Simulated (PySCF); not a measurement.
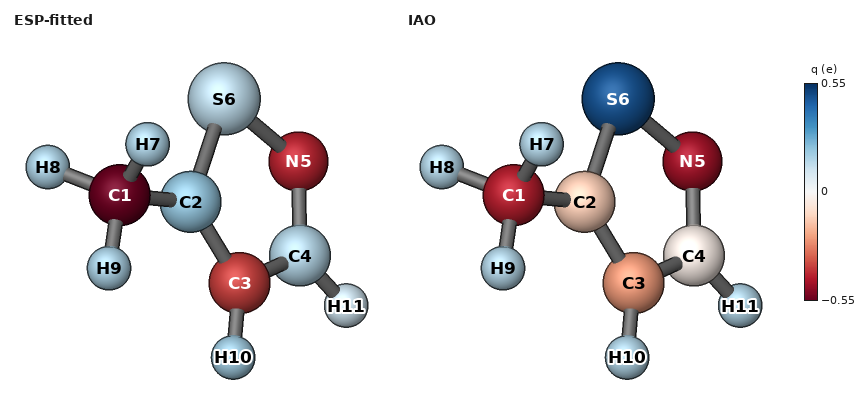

Atomic charges of one calculation by 2 schemes, on one colour scale. Computed geometry: GFN2-xTB optimisation. No frequency run is at hand to confirm it as a minimum. Level of theory: PBE0/pcSseg-1 (PySCF 2.14.0).

**On which atom do the schemes disagree most?**

On C2 (from −0.13 to 0.21 e); S6 (from 0.14 to 0.48 e).

List the charges (e), one line for each set of equivalent atoms.

```
  atom  ESP-fitted    IAO
    C1       −0.54  −0.43
    C2        0.21  −0.13
    C3       −0.38  −0.23
    C4        0.16  −0.04
    N5       −0.42  −0.46
    S6        0.14   0.48
H7, H8        0.17   0.16
    H9        0.18   0.16
   H10        0.19   0.16
   H11        0.12   0.17
```

Timing: the PBE0/pcSseg-1 NMR shielding run behind this (11 atoms in its input) took 13 s on one thread (processor not recorded).
